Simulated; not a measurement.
# Vibrations at Mg_Al-H in AlN (P6_3mc)

Which modes are local to Mg_Al-H in AlN (P6_3mc), and how do they shift with mass?

Program: an electronic-structure code. Level of theory: plane-wave PAW DFT, LDA; finite-displacement force constants among the atoms nearest to a defect, the others at rest. Results are calculated unless marked as measured.

**1. The starting structure**

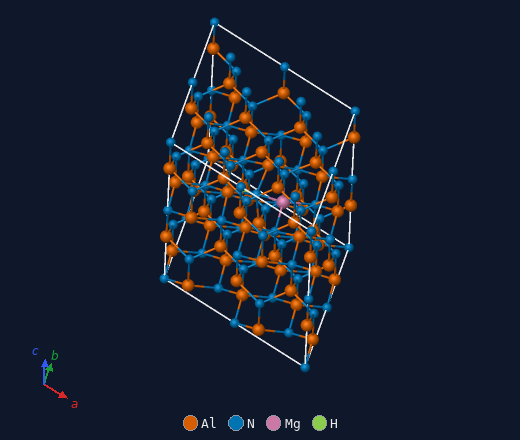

The starting structure, seen from a free direction (aluminium orange, nitrogen blue, magnesium pink, hydrogen green). H lies hidden behind other atoms in this view. Some periodic images of atoms are drawn too.

The cell holds 97 atoms: 47 Al, 48 N, 1 Mg and 1 H. Its edges and angles: a = 10.700 Å, b = 10.700 Å, c = 9.887 Å, α = 90.0°, β = 90.0°, γ = 120.0°. It derives from AlN (space group P6_3mc). Nearest the centre at fractional (0.500, 0.667, 0.440): N82 at 0.26 Å, H97 at 1.31 Å, Mg77 at 1.85 Å, Al76 at 1.99 Å, Al30 at 2.00 Å, Al73 at 2.03 Å, N79 at 3.06 Å, N33 at 3.06 Å.

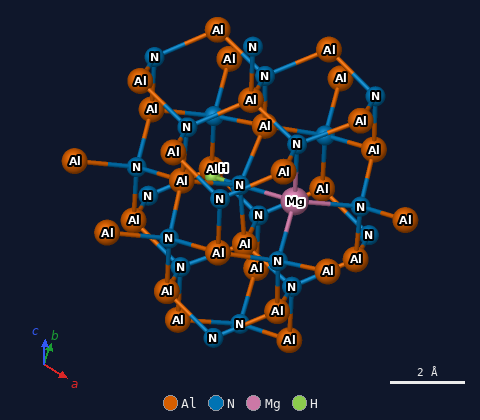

The atoms within 5 Å of the centre.

The cell's shortest repeat is 9.9 Å.

**2. Vibrational modes, charge 0**

Displacing only the atoms next to the defect is far cheaper than the whole cell and serves for modes that stay there; each atom costs up to six self-consistent solves.

The 5 atoms nearest to the defect's starting centre are displaced in turn, the others stay at rest.

The choice cuts a shell of neighbours at 2.03 Å, so modes on the outermost atoms depend on the cut, which can also split degenerate modes.

The input, phon.q0/input.yaml:

```yaml
crystal:
  lattice:
    - [9.26631342, 5.34990855, 0.0]
    - [-9.26631342, 5.34990855, 0.0]
    - [0.0, 0.0, 9.8865429]
  atoms:
    - { symbol: Al, position: [0.00052996021, 0.16625870974, 0.24887688011] }
    - { symbol: Al, position: [0.16699250262, -0.00079177542, 0.24868115221] }
    - { symbol: Al, position: [0.33392727259, 0.33200828373, 0.2482865994] }
    - { symbol: Al, position: [9.05046e-05, 0.33332685134, 0.4989822616] }
    - { symbol: Al, position: [0.16640073878, 0.16408674483, 0.49840662697] }
    - { symbol: Al, position: [0.33302196828, -0.00080909281, 0.49898369326] }
    - { symbol: "N", position: [0.00020932806, 0.33253238947, 0.18931002309] }
    - { symbol: "N", position: [0.16689481812, 0.16586035089, 0.18985977906] }
    - { symbol: "N", position: [0.33393487405, -1.525042e-05, 0.18930798192] }
    - { symbol: "N", position: [0.00287706777, 0.16949831131, 0.43974004174] }
    - { symbol: "N", position: [0.16822994476, -0.0007079516, 0.43946904982] }
    - { symbol: "N", position: [0.33387521457, 0.33061963388, 0.43986166908] }
    - { symbol: Al, position: [0.00085123448, 0.16658374381, 0.74861190435] }
    - { symbol: Al, position: [0.16641049632, -0.00096272781, 0.74836648289] }
    - { symbol: Al, position: [0.33402918127, 0.33127575368, 0.74985071661] }
    - { symbol: Al, position: [-0.00015928007, 0.33243283188, 0.99848817707] }
    - { symbol: Al, position: [0.16683395691, 0.16572606705, 0.99886923661] }
    - { symbol: Al, position: [0.33366697276, 8.372941e-05, 0.99848617729] }
    - { symbol: "N", position: [0.00068777835, 0.33344131882, 0.68984420182] }
    - { symbol: "N", position: [0.1671714228, 0.16613038643, 0.68938202741] }
    - { symbol: "N", position: [0.33350532691, -0.00092213704, 0.68984584817] }
    - { symbol: "N", position: [0.00108385855, 0.16681714128, 0.93940699983] }
    - { symbol: "N", position: [0.16743154253, -0.00012504246, 0.93920175267] }
    - { symbol: "N", position: [0.33356230615, 0.33214222578, 0.9398900124] }
    - { symbol: Al, position: [0.00028734885, 0.66625846847, 0.24855583228] }
    - { symbol: Al, position: [0.16585120233, 0.49824680151, 0.24759725695] }
    - { symbol: Al, position: [0.33385989674, 0.83426953447, 0.24760217537] }
    - { symbol: Al, position: [-0.00063803818, 0.8336114669, 0.49777905942] }
    - { symbol: Al, position: [0.16504100438, 0.6662596149, 0.49977431424] }
    - { symbol: Al, position: [0.32573388813, 0.48769167798, 0.50498171093] }
    - { symbol: "N", position: [0.00185904522, 0.8329104217, 0.18833355234] }
    - { symbol: "N", position: [0.16779743572, 0.66625814165, 0.19037048174] }
    - { symbol: "N", position: [0.33267346775, 0.49802951273, 0.18866331322] }
    - { symbol: "N", position: [-2.827017e-05, 0.66625709513, 0.43958894337] }
    - { symbol: "N", position: [0.16771449873, 0.50008838076, 0.44000934184] }
    - { symbol: "N", position: [0.33387909103, 0.83243710846, 0.44001264578] }
    - { symbol: Al, position: [-0.0005924749, 0.66625853198, 0.74820286191] }
    - { symbol: Al, position: [0.16599232473, 0.49960803126, 0.74993506683] }
    - { symbol: Al, position: [0.3326455109, 0.83290995377, 0.74992986017] }
    - { symbol: Al, position: [0.00098100595, 0.8330936595, 0.99810559398] }
    - { symbol: Al, position: [0.16666747618, 0.66625908839, 0.99907871335] }
    - { symbol: Al, position: [0.33199832886, 0.49773849207, 0.99807013804] }
    - { symbol: "N", position: [2.1011e-05, 0.832918423, 0.68942477545] }
    - { symbol: "N", position: [0.16693203833, 0.66625818179, 0.69014082445] }
    - { symbol: "N", position: [0.33335819502, 0.49889205721, 0.69255704923] }
    - { symbol: "N", position: [0.0006565243, 0.6662582801, 0.93913169191] }
    - { symbol: "N", position: [0.16643222078, 0.49953404755, 0.94021033641] }
    - { symbol: "N", position: [0.33315751528, 0.83298281545, 0.9402066522] }
    - { symbol: Al, position: [0.50052974234, 0.16625677397, 0.24887725718] }
    - { symbol: Al, position: [0.66817770635, 0.00051010012, 0.2482884361] }
    - { symbol: Al, position: [0.83404257439, 0.33330846356, 0.24868126911] }
    - { symbol: Al, position: [0.501594902, 0.33069728022, 0.49838530453] }
    - { symbol: Al, position: [0.66857082331, 0.16842652757, 0.49840743462] }
    - { symbol: Al, position: [0.83715684811, 0.00182021098, 0.49838655781] }
    - { symbol: "N", position: [0.49950681305, 0.33173199144, 0.18854353953] }
    - { symbol: "N", position: [0.66729378332, 0.16665674456, 0.18985869907] }
    - { symbol: "N", position: [0.83403127301, 0.00078337316, 0.18854274708] }
    - { symbol: "N", position: [0.499638138, 0.16301904897, 0.4397404474] }
    - { symbol: "N", position: [0.66951288431, 0.00189260834, 0.43986303662] }
    - { symbol: "N", position: [0.83519622396, 0.33322278091, 0.43946945069] }
    - { symbol: Al, position: [0.50052672515, 0.16593347892, 0.74861219187] }
    - { symbol: Al, position: [0.66900931469, 0.00123832837, 0.74984684869] }
    - { symbol: Al, position: [0.83363194121, 0.3334795132, 0.74836607639] }
    - { symbol: Al, position: [0.50055487493, 0.33231622641, 0.99841736436] }
    - { symbol: Al, position: [0.66736652112, 0.16679053637, 0.99886778962] }
    - { symbol: Al, position: [0.8344961455, 0.00020037021, 0.99841624956] }
    - { symbol: "N", position: [0.50001916401, 0.3319024019, 0.6898274013] }
    - { symbol: "N", position: [0.66730015384, 0.16638601726, 0.68938214193] }
    - { symbol: "N", position: [0.83437489197, 0.0006145643, 0.68982755882] }
    - { symbol: "N", position: [0.50052634406, 0.16570020813, 0.93940705138] }
    - { symbol: "N", position: [0.66767789336, 0.00037398366, 0.93988764833] }
    - { symbol: "N", position: [0.833815528, 0.33264198436, 0.93920177771] }
    - { symbol: Al, position: [0.50248992925, 0.66625993993, 0.23420962444] }
    - { symbol: Al, position: [0.66754694911, 0.49729353073, 0.24855539263] }
    - { symbol: Al, position: [0.83651274856, 0.83522351544, 0.24855536272] }
    - { symbol: Al, position: [0.50428813256, 0.84481067088, 0.5049641218] }
    - { symbol: Mg, position: [0.66497246776, 0.66625282002, 0.49519994743] }
    - { symbol: Al, position: [0.83200790547, 0.49890425639, 0.49777918864] }
    - { symbol: "N", position: [0.50090239463, 0.83449036802, 0.18866585076] }
    - { symbol: "N", position: [0.66947343401, 0.6662590619, 0.18939801348] }
    - { symbol: "N", position: [0.83520694781, 0.49960603458, 0.18833347426] }
    - { symbol: "N", position: [0.47674333933, 0.66625768767, 0.42982046988] }
    - { symbol: "N", position: [0.66522128047, 0.48873889874, 0.4353142261] }
    - { symbol: "N", position: [0.84273683022, 0.84377560886, 0.43531566141] }
    - { symbol: Al, position: [0.50063355882, 0.6662601181, 0.75303284999] }
    - { symbol: Al, position: [0.66645621581, 0.50026265769, 0.74846457079] }
    - { symbol: Al, position: [0.8324521762, 0.83225429807, 0.74846327972] }
    - { symbol: Al, position: [0.50051843008, 0.83478022525, 0.99807169086] }
    - { symbol: Al, position: [0.66884408267, 0.66625918012, 0.99604386544] }
    - { symbol: Al, position: [0.83414558415, 0.49942352414, 0.9981057035] }
    - { symbol: "N", position: [0.50072477067, 0.83362368426, 0.69254803024] }
    - { symbol: "N", position: [0.6645292572, 0.66625820157, 0.69990747428] }
    - { symbol: "N", position: [0.8333602934, 0.4995985101, 0.68942504811] }
    - { symbol: "N", position: [0.49904685558, 0.66626057936, 0.94432897897] }
    - { symbol: "N", position: [0.6671239686, 0.49819858819, 0.94033645728] }
    - { symbol: "N", position: [0.83518473049, 0.83431920727, 0.94033571247] }
    - { symbol: H, position: [0.38304004295, 0.66619531091, 0.39926483549] }
  host:
    repeats: [2, 2, 2]
    atoms:
      - { symbol: Al, position: [0.0, 0.33333333, 0.49700755] }
      - { symbol: Al, position: [0.33333333, 0.0, 0.49700755] }
      # ... 10 more atoms of the perfect host
basis:
  ecutwfc: 420
  xc_grid: 2
hamiltonian:
  xc: lda
kpoints:
  mp_grid: { grid: [1, 1, 1] }
scf:
  occupations: { method: fermi_dirac, width: 0.01 }
  max_iter: 100
output: {}
checkpoint:
  read: "../q0.relax_smeared.run"
  write: "../phon.q0.run"
  compress: false
  write_wavefunctions: false
  write_every: 100000
phonons:
  supercell: [1, 1, 1]
  displaced_sites: [29, 75, 76, 81, 96]
```

On the command line:

```bash
$ dft run input.yaml --threads 4 --pin off --max-ram 7536MiB --backend cpu --events-out ev --progress --plain --runs-dir out
```

Numbers of over 12 decimals in the logs are rounded to 6 here.

The log of the run:

```text
[... repeated set-up lines and file paths are left out, and long positions are rounded to six places ...]
Engine: dft, aarch64-unknown-linux-gnu
Pseudopotentials: kind: paw
Pseudopotential: Al, paw, valence charge 3, recommended cutoff 420 eV (normal), Al.paw
Pseudopotential: N, paw, valence charge 5, recommended cutoff 420 eV (normal), N.paw
Pseudopotential: Mg, paw, valence charge 10, recommended cutoff 420 eV (normal), Mg.paw
Pseudopotential: H, paw, valence charge 1, recommended cutoff 420 eV (normal), H.paw
Functional definition: SPW92
  exchange = slater_x
  correlation = pw_c
Crystal: 97 atoms, lattice volume = 980.230 Å³
Basis set: ecut = 420 eV, 19239 PW (Γ), exchange–correlation on 144×144×144 points (8 copies of the dense FFT grid, shifted against one another)
Bands: 293, of which v1, the nominal top of the filled ones, is band 196 counted from 1 (195 counted from 0)
Symmetry: 1 space group operations
k-points: 1
Non-local potential: Al, projectors of the file, l = 0: 2, l = 1: 2, l = 2: 1
Non-local potential: N, projectors of the file, l = 0: 2, l = 1: 2, l = 2: 1
Non-local potential: Mg, projectors of the file, l = 0: 3, l = 1: 2, l = 2: 1
Non-local potential: H, projectors of the file, l = 0: 2, l = 1: 1
PAW form: soft (Blöchl's): semilocal exchange-correlation on the pseudo side does not see the compensation charge
PAW frozen core: Al, regenerated for the run's functional, and the local potential with it (the file was generated under x = pbe(κ = 0.804, μ = 0.219515), c = pbe(β = 0.066725))
PAW frozen core: N, regenerated for the run's functional, and the local potential with it (the file was generated under x = pbe(κ = 0.804, μ = 0.219515), c = pbe(β = 0.066725))
PAW frozen core: Mg, regenerated for the run's functional, and the local potential with it (the file was generated under x = pbe(κ = 0.804, μ = 0.219515), c = pbe(β = 0.066725))
PAW one-centre angular grid: Al, 110 points (default); XC on 64 Gauss nodes
PAW one-centre angular grid: N, 110 points (default); XC on 64 Gauss nodes
PAW one-centre angular grid: Mg, 110 points (default); XC on 64 Gauss nodes
PAW one-centre angular grid: H, 110 points (default); XC on 64 Gauss nodes
Initial density: read from a saved state, or passed on in memory by an earlier SCF of this step, an earlier step, the calling program or the single point that the run made first
Initial wavefunctions: those read from a saved state, or passed on in memory by an earlier step or the calling program
Functional: x = slater, c = lda
iter 1 solved again at ethr=1.00e-12 eV; its pass at ethr=3.10e-3 eV (dr2=2.96e-9 eV) is discarded
SCF iter   1: F=—  HF=-44114.802899 eV  |F-HF|=—  |Δ(HF+E_count)|=         —  Δρ=5.16e-7  dr2=2.84e-9  ethr=1.00e-12  ⟨swp⟩=2.0  Hψ=1006  notcnv=0
[...]
SCF converged after 4 iterations
Free energy (F): -44114.802899 eV
Harris-Foulkes:  -44114.802899 eV  (|F-HF|=1.46e-11)
Internal energy: -44114.802899 eV  (E = F + TS)
E sigma→0 (E₀):  -44114.802899 eV
Fermi energy:    9.365595 eV
--- Per-component energies (eV) ---
  E_band       = 393.186218
  E_kinetic    = 7746.859659
  E_local      = -12521.388826  (includes V_loc(G=0)·N_el)
  E_nonlocal   = 2855.358638
  E_hartree    = 4364.275109
  E_xc         = -4841.609703
  E_vxc        = -5202.416627  (∫ρ·V_xc dr)
  E_paw        = -26810.225144  (= ΣΔE_a)
  E_vpaw       = -1213.779941  (= ΣTr[D̂ρ^β])
  E_aug_tail   = 0.003163  (compensation charges beyond the density's cutoff)
  E_ewald      = -14914.687065
  E_core_change = 6.611270  (= ΣΔE_core)
  E_smearing   = -0.000000  (= −TS)
  E_closure    = 0.000000  (closes the sum)
  Σ components = -44114.802899   (vs F -44114.802899, Δ=0.00e0)
--- Forces (eV/Å), atoms counted from 1 ---
  atom   1  Al    -0.00009056     0.00074960    -0.00054118
  atom   2  Al     0.00053105     0.00064783    -0.00043856
  [... 27 atoms left out ...]
  atom  30  Al     0.00005782    -0.00116275     0.00252942
  [... 2 atoms left out ...]
  atom  33  N      0.00080106     0.00044262    -0.00088642
  [... 39 atoms left out ...]
  atom  73  Al     0.00091478     0.00083782    -0.00121306
  [... 2 atoms left out ...]
  atom  76  Al    -0.00129939     0.00096845     0.00306783
  atom  77  Mg    -0.00634752    -0.00317132    -0.00334286
  [... 1 atom left out ...]
  atom  79  N      0.00075943     0.00020477    -0.00109078
  atom  80  N      0.00060698     0.00024337     0.00197522
  [... 1 atom left out ...]
  atom  82  N      0.00510982     0.00173411     0.00093335
  [... 8 atoms left out ...]
  atom  91  N      0.00054540     0.00056848    -0.00027749
  [... 5 atoms left out ...]
  atom  97  H      0.00153767     0.00226173    -0.00015312
  max |Σ_I F_I| component: 6.97e-7 eV/Å
--- Band table (eV) ---
  k-point 0: bands = ["-64.6733", "-32.1553", "-32.0974", "-32.0869", [... 285 left out ...] "17.5563", "17.7852", "17.8067", "17.8892"]
--- Phonons: 30 displaced members + reference (amplitude 0.0025 Å, Σ member SCF iterations 180) ---
  symmetry images taken by strict's conditions (phonons.symmetry_images: auto; settled by no image being taken that strict refuses)
  force constants formed among 5 of 97 sites (Al 29, Al 75, Mg 76, N 81, H 96); the other 92 at rest. The modes move the named sites alone.
  the frequencies, the zero-point energy and the sums are of the block with the acoustic sum rule laid on its rows. Row sums over every site: 2.3e-4 eV/Å² at the most
  transpose residual: 3.2e-4 eV/Å²
  largest component of a force at the reference: 6.3e-3 eV/Å on a named site, 4.0e-3 eV/Å on a site at rest
  frequencies among the named sites at Γ of the cell (cm⁻¹): 305.28 322.83 377.54 416.03 428.27 438.99 447.44 482.87 491.29 525.52 590.14 633.87 975.40 984.76 3089.33
  unstable modes among the named sites: 0
  frequencies as built, with no sum rule (cm⁻¹): 305.28 322.83 377.54 416.03 428.27 438.98 447.44 482.87 491.29 525.52 590.14 633.87 975.39 984.76 3089.32
  zero-point energy: 0.651509 eV/cell   skipped modes (ω ≤ 0): 0
  not written: the harmonic force-constant file, the file of eigenvectors (these modes' are written with the force constants), the density of states and the dispersion, which are of every site
```

The job ended after 2.8 min (4 threads of Arm Neoverse V2, shared host; peak memory 1.1 GiB).

The column dr2 measures how far the density is from self-consistency, as an energy; F and HF (Harris–Foulkes) agree once it is small.

Frequencies (cm⁻¹): 305, 323, 378, 416, 428, 439, 447, 483, 491, 526, 590, 634, 975, 985, 3089.

The highest modes, neighbours within 0.3 cm⁻¹ together, with the atoms that hold the largest share of the mass-weighted motion:

```
mode (cm⁻¹)  modes   mostly on  share
       3089      1         H97   0.94
        985      1         H97   0.92
        975      1         H97   0.96
        634      1         N82   0.80
        590      1         N82   0.72
        526      1         N82   0.46
        491      1  2 Al atoms   0.82
        483      1  2 Al atoms   0.97
        447      1  2 Al atoms   0.61
        439      1  2 Al atoms   0.81
        428      1  2 Al atoms   0.67
        416      1        Mg77   0.80
```

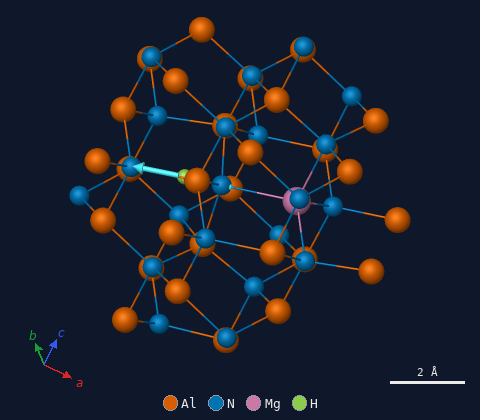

Displacements in the mode at 3089 cm⁻¹; arrows are exaggerated.

The same force constants with one atom's mass changed (harmonic; one of equivalent atoms and modes; a selection: the three modes with most weight on each atom were tried, and rows pass where the shift fits the atom's share). 0.113 u is the muon, whose zero-point motion makes the harmonic value poor.

```
atom  mass (u)  new mass (u)  mode (cm⁻¹)  with the new mass (cm⁻¹)  old over new
 H97     1.008         0.113         3089                      8952         0.345
 H97     1.008         0.113          985                      2850         0.345
 H97     1.008         0.113          975                      2866         0.340
 H97     1.008         2.014         3089                      2256         1.370
 H97     1.008         2.014          985                       727         1.354
 H97     1.008         2.014          975                       712         1.370
 H97     1.008         3.016         3089                      1901         1.625
 H97     1.008         3.016          985                       626         1.574
 H97     1.008         3.016          975                       622         1.568
Mg77    24.305        25.983          416                       404         1.029
Mg77    24.305        25.983          378                       366         1.032
Mg77    24.305        25.983          305                       297         1.029
 N82    14.007        15.000          634                       617         1.028
 N82    14.007        15.000          590                       576         1.024
 N82    14.007        15.000          526                       518         1.014
```

**3. Outcome**

```yaml
atoms_displaced: 5
highest_modes: 3089, 985, 975, 634 cm⁻¹
highest_mode_lies_on: H97, share 0.94
```

In words: The highest mode among the displaced atoms lies at 3089 cm⁻¹, with a share of 0.94 on H97. More than 3 % above the host's highest zone-centre mode (945 cm⁻¹, from a linear-response run of the host's unit cell, which may be at another functional or a lower cutoff, so it is good to some per cent) lie 3089 cm⁻¹ (H97), 985 cm⁻¹ (H97), 975 cm⁻¹ (H97). A mode above the host's spectrum can't spread into the crystal, and holding atoms can only lower the highest mode, so that one is local unless the host has higher modes off the zone centre. In the relaxed cell the nearest neighbours of H97 are N82 at 1.05 Å, Al30 at 1.99 Å and Al76 at 1.99 Å. Deuterium moves the 3089 cm⁻¹ mode to 2256 cm⁻¹, a ratio of 1.370 against √2 = 1.414 for a hydrogen on a fixed wall. These values are harmonic: anharmonicity lowers a free stretch of hydrogen by some per cent, and for hydrogen in a short hydrogen bond or a bridge it is much larger. Limits: harmonic modes at zero temperature, the far atoms held, one cell of 97 atoms sampled at the zone centre, and LDA's own bond lengths, which move frequencies by a few per cent.

[Logs are printed without paths, hosts, clocks, repeated set-up lines and the standing remarks that a program may print on its own settings, such as how far it seeks lower states.]

[Hosts, paths, dates, database ids (printed as entryN), source tags and the programs' standing remarks are cut or masked in the printed files.]

[For some hosts the program warned that the k-mesh of the response run may be too coarse for force constants and the static dielectric constant; such warnings are not shown here.]
